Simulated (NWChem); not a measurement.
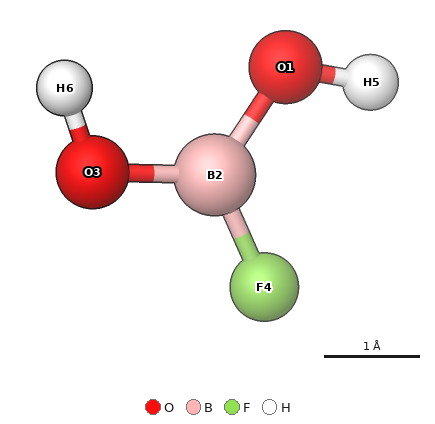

The input geometry (ball-and-stick view, seen at a tilt; atoms are numbered from 1 in the order of the input). Bond lengths as drawn: B–F 1.33 Å, B–O 1.35 to 1.36 Å and H–O 0.96 Å.

**Single-point calculation, with input and output: BH$_{2}$O$_{2}$F (charge +1) (part 1 of 2)**

The run: single-point calculation of BH$_{2}$O$_{2}$F, charge +1, multiplicity 2. Method and program: PBE0/6-31G, UKS (NWChem 7.3.0).

The run did not end well. The geometry is that of the parent species in another charge or spin state. The geometry comes from this level: PBE0-D4/def2-TZVP.

## Input file
```
START test
memory 2200 mb
charge 1

GEOMETRY units angstroms noautosym nocenter noautoz
   load test.xyz
END

BASIS spherical bse
   * library 6-31G
END

DFT
   xc pbe0
   mult 2
   grid fine
   convergence energy 1e-08
   iterations 100
   mulliken
   print low
END

TASK dft energy
```

## File test.xyz
```
6

O     -0.477500     0.971000    -0.208400
B     -0.023800    -0.307500    -0.106500
O      0.989400    -0.635200     0.726100
F     -0.573100    -1.280600    -0.833200
H     -1.198900     1.066100    -0.834300
H      1.326000     0.122200     1.210000
```

Run as:
```bash
nwchem test.nw > test.out
```

## The program's output
```
Northwest Computational Chemistry Package (NWChem) 7.3.0
             --------------------------------------------------------

           Job information
           ---------------

    nwchem branch   = 7.3.0
    use scalapack   = T
    input           = test.nw
    prefix          = test.
    data base       = ./test.db
    status          = startup
    nproc           =        1

           Memory information
           ------------------

    heap     =     72089598 doubles =      550.0 Mbytes
    stack    =     72089595 doubles =      550.0 Mbytes
    global   =    144179200 doubles =     1100.0 Mbytes (distinct from heap & stack)
    total    =    288358393 doubles =     2200.0 Mbytes
    verify   = yes
    hardfail = no

           Directory information
           ---------------------

  0 permanent = .
  0 scratch   = .

                                NWChem Input Module
                                -------------------

 Scaling coordinates for geometry "geometry" by  1.889725989
 (inverse scale =  0.529177249)

                             Geometry "geometry" -> ""
                             -------------------------

 Output coordinates in angstroms (scale by  1.889725989 to convert to a.u.)

  No.       Tag          Charge          X              Y              Z
 ---- ---------------- ---------- -------------- -------------- --------------
    1 O                    8.0000    -0.47750000     0.97100000    -0.20840000
    2 B                    5.0000    -0.02380000    -0.30750000    -0.10650000
    3 O                    8.0000     0.98940000    -0.63520000     0.72610000
    4 F                    9.0000    -0.57310000    -1.28060000    -0.83320000
    5 H                    1.0000    -1.19890000     1.06610000    -0.83430000
    6 H                    1.0000     1.32600000     0.12220000     1.21000000

      Atomic Mass
      -----------

      O                 15.994910
      B                 11.009310
      F                 18.998400
      H                  1.007825

 Effective nuclear repulsion energy (a.u.)     114.4985614635

            Nuclear Dipole moment (a.u.)
            ----------------------------
        X                 Y               Z
 ---------------- ---------------- ----------------
    -1.9929050276   -17.3631803283    -6.6404971239

            XYZ format geometry
            -------------------
     6
 geometry
 O                    -0.47750000     0.97100000    -0.20840000
 B                    -0.02380000    -0.30750000    -0.10650000
 O                     0.98940000    -0.63520000     0.72610000
 F                    -0.57310000    -1.28060000    -0.83320000
 H                    -1.19890000     1.06610000    -0.83430000
 H                     1.32600000     0.12220000     1.21000000

 ==============================================================================
                                internuclear distances
 ------------------------------------------------------------------------------
       center one      |      center two      | atomic units |  angstroms
 ------------------------------------------------------------------------------
    2 B                |   1 O                |     2.57085  |     1.36044
    3 O                |   2 B                |     2.55441  |     1.35173
    4 F                |   2 B                |     2.51890  |     1.33295
    5 H                |   1 O                |     1.81376  |     0.95980
    6 H                |   3 O                |     1.81366  |     0.95975
 ------------------------------------------------------------------------------
                         number of included internuclear distances:          5
 ==============================================================================

 ==============================================================================
                                 internuclear angles
 ------------------------------------------------------------------------------
        center 1       |       center 2       |       center 3       |  degrees
 ------------------------------------------------------------------------------
    2 B                |   1 O                |   5 H                |   113.12
    1 O                |   2 B                |   3 O                |   121.60
    1 O                |   2 B                |   4 F                |   120.52
    3 O                |   2 B                |   4 F                |   117.89
    2 B                |   3 O                |   6 H                |   112.47
 ------------------------------------------------------------------------------
                            number of included internuclear angles:          5
 ==============================================================================

 Summary of "ao basis" -> "" (spherical)
 ------------------------------------------------------------------------------
       Tag                 Description            Shells   Functions and Types
 ---------------- ------------------------------  ------  ---------------------
 *                           6-31G                    on all atoms

                                 NWChem DFT Module
                                 -----------------

                      Basis "ao basis" -> "ao basis" (spherical)
                      -----
  [basis functions not shown]

 Summary of "ao basis" -> "ao basis" (spherical)
 ------------------------------------------------------------------------------
       Tag                 Description            Shells   Functions and Types
 ---------------- ------------------------------  ------  ---------------------
 O                           6-31G                   5        9   3s2p
 B                           6-31G                   5        9   3s2p
 F                           6-31G                   5        9   3s2p
 H                           6-31G                   2        2   2s

  Caching 1-el integrals
   Time after variat. SCF:      0.1

     ---------------------------------------------
      Total Density - Mulliken Population Analysis
     ---------------------------------------------

    Atom       Charge   Shell Charges
 -----------   ------   -------------------------------------------------------
    1 O    8     8.50   2.00  0.99  3.08  0.87  1.56
    2 B    5     3.62   2.00  0.53  1.00  0.05  0.05
    3 O    8     8.53   2.00  0.98  3.11  0.87  1.57
    4 F    9     9.57   2.00  1.00  3.72  0.96  1.89
    5 H    1     0.39   0.34  0.05
    6 H    1     0.39   0.33  0.05

     --------------------------------------------
      Spin Density - Mulliken Population Analysis
     --------------------------------------------

    Atom       Charge   Shell Charges
 -----------   ------   -------------------------------------------------------
    1 O    8     0.51   0.00  0.00  0.34 -0.00  0.18
    2 B    5     0.00   0.00  0.00  0.00  0.00  0.00
    3 O    8     0.49   0.00  0.00  0.32 -0.00  0.17
    4 F    9     0.00   0.00  0.00  0.00 -0.00  0.00
    5 H    1     0.00   0.00  0.00
    6 H    1     0.00   0.00 -0.00
   Time prior to 1st pass:      0.1

           Memory utilization after 1st SCF pass:
           Heap Space remaining (MW):       37.48            37475982
          Stack Space remaining (MW):       72.09            72089036

   convergence    iter        energy       DeltaE   RMS-Dens  Diis-err    time
 ---------------- ----- ----------------- --------- --------- ---------  ------
 d= 0,ls=0.0,diis     1   -275.4739596821 -3.90D+02  2.16D-02  4.80D-01     0.6
                                                     3.04D-02  5.09D-01
 d= 0,ls=0.5,diis     2   -274.7546745735  7.19D-01  9.61D-03  2.57D+00     1.0
                                                     7.37D-03  1.86D+00
 d= 0,ls=0.5,diis     3   -275.3821857101 -6.28D-01  6.24D-03  5.57D-01     1.4
                                                     4.79D-03  4.05D-01
 d= 0,ls=0.5,diis     4   -275.5541611705 -1.72D-01  3.26D-03  8.41D-02     1.8
                                                     3.51D-03  7.27D-02
 d= 0,ls=0.5,diis     5   -275.5973782742 -4.32D-02  1.14D-03  5.37D-03     2.2
                                                     2.13D-03  9.79D-03
  Resetting Diis
 d= 0,ls=0.5,diis     6   -275.6073567571 -9.98D-03  1.03D-03  1.17D-03     2.7
                                                     1.80D-03  3.60D-03
 d= 0,ls=0.5,diis     7   -275.6132121849 -5.86D-03  3.60D-04  2.11D-04     3.1
                                                     1.43D-03  2.46D-03
 d= 0,ls=0.5,diis     8   -275.6166105540 -3.40D-03  3.38D-04  1.64D-03     3.5
                                                     1.06D-03  1.80D-03
 d= 0,ls=0.5,diis     9   -275.6186965955 -2.09D-03  7.88D-04  2.44D-03     4.0
                                                     9.63D-04  1.79D-03
 d= 0,ls=0.5,diis    10   -275.6209612038 -2.26D-03  9.24D-04  7.04D-04     4.4
                                                     1.01D-03  9.91D-04
 d= 0,ls=0.5,diis    11   -275.6226237202 -1.66D-03  8.96D-04  1.27D-04     4.8
                                                     9.62D-04  1.05D-03
 d= 0,ls=0.5,diis    12   -275.6232990842 -6.75D-04  4.55D-04  1.68D-03     5.3
                                                     7.19D-04  2.62D-03
 d= 0,ls=0.5,diis    13   -275.6239205900 -6.22D-04  2.48D-04  2.17D-03     5.7
                                                     6.07D-04  2.82D-03
 d= 0,ls=0.5,diis    14   -275.6246184433 -6.98D-04  1.61D-04  1.82D-03     6.1
                                                     5.75D-04  2.28D-03
 d= 0,ls=0.5,diis    15   -275.6252410037 -6.23D-04  1.18D-04  1.39D-03     6.6
                                                     5.23D-04  1.73D-03
 d= 0,ls=0.5,diis    16   -275.6257230651 -4.82D-04  5.57D-05  1.09D-03     7.0
                                                     4.48D-04  1.36D-03
 d= 0,ls=0.5,diis    17   -275.6261379683 -4.15D-04  6.13D-05  7.35D-04     7.4
                                                     4.37D-04  9.52D-04
 d= 0,ls=0.5,diis    18   -275.6264821981 -3.44D-04  3.39D-05  5.12D-04     7.9
                                                     4.10D-04  6.87D-04
 d= 0,ls=0.5,diis    19   -275.6268053996 -3.23D-04  2.40D-05  2.59D-04     8.3
                                                     3.54D-04  4.12D-04
 d= 0,ls=0.5,diis    20   -275.6270579500 -2.53D-04  2.16D-05  1.03D-04     8.7
                                                     3.41D-04  2.28D-04
 d= 0,ls=0.5,diis    21   -275.6272692477 -2.11D-04  1.65D-05  4.25D-05     9.2
                                                     3.20D-04  1.47D-04
 d= 0,ls=0.5,diis    22   -275.6274473697 -1.78D-04  7.32D-05  4.19D-05     9.6
                                                     2.23D-04  1.28D-04
 d= 0,ls=0.5,diis    23   -275.6275306156 -8.32D-05  4.88D-05  1.39D-04    10.0
                                                     2.02D-04  1.76D-04
 d= 0,ls=0.5,diis    24   -275.6275952174 -6.46D-05  2.14D-05  2.56D-04    10.5
                                                     1.83D-04  2.52D-04
 d= 0,ls=0.5,diis    25   -275.6276636327 -6.84D-05  1.27D-05  3.38D-04    10.9
                                                     1.78D-04  3.09D-04
 d= 0,ls=0.5,diis    26   -275.6277442160 -8.06D-05  1.47D-05  3.89D-04    11.3
                                                     1.74D-04  3.42D-04
```

The NWChem run behind this (6 atoms in its input) lasted 44 s of wall time on one thread of Intel Xeon Platinum 8488C (Sapphire Rapids). The host was shared, so the time is rough.
